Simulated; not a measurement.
AlHS2Si (SMILES [Al-2]1=[S+][SiH]=[S+]1)

Input file:

```
crystal:
  periodic: [false, false, false]
  atoms:
    - symbol: Al
      position_ang: [-3.149517, 0.221619, 0.561946]
    - symbol: S
      position_ang: [-0.650768, -0.387759, 0.203018]
    - symbol: S
      position_ang: [-2.952569, 1.153062, -1.854115]
    - symbol: Si
      position_ang: [-1.079426, 0.471717, -1.566991]
    - symbol: H
      position_ang: [-0.043616, 0.600485, -2.629597]
basis:
  gaussian: {orbitals: def2-TZVPD}
hamiltonian: {xc: pbe0}
output: {forces: true, orbitals: {seedname: orbitals}}
```

Command:

```sh
dft run input.yaml --threads 1 --pin off --max-ram 2610MiB --events-out events.jsonl --progress --plain --runs-dir runs
```

Geometry: PBE0-D3(BJ)/def2-SVP.

The calculation used an electronic-structure code, the program, isolated molecule in a Gaussian basis; Kohn-Sham density functional theory, functional PBE0.

**What can the converged electron density and electron localisation function tell about the bonding?**

Si–S (2.01 Å): ρ is about 0.98 e/Å³ halfway; the ELF peaks at about 0.85 between the atoms: localised, covalent bonding.
Al–S (2.60 Å): ρ at the midpoint is about 0.34 e/Å³, with its minimum of 0.25 e/Å³ about 1.0 Å from Al; the ELF peaks at about 0.85 in the valence shell of S, 0.9 Å from its nucleus, and is about 0.75 at the midpoint.
Si–H (1.49 Å): ρ is about 0.83 e/Å³ halfway; the ELF climbs to about 1 towards the hydrogen, as it does in any bond to H.

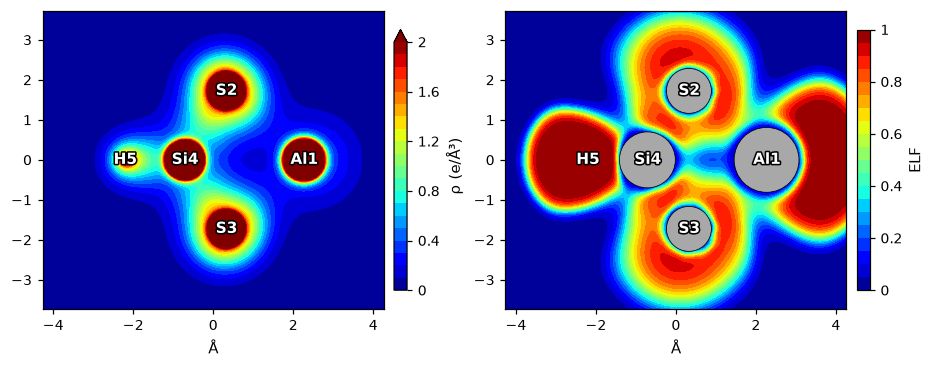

Computed electron density and electron localisation function on the molecular plane, in this order. Grey discs cover the atomic cores in the ELF map. 

Run time: the run behind this (5 atoms in its input) took 26 s of wall time on one thread of AMD EPYC (Zen 3). The host was shared with other jobs. The program was a development build.
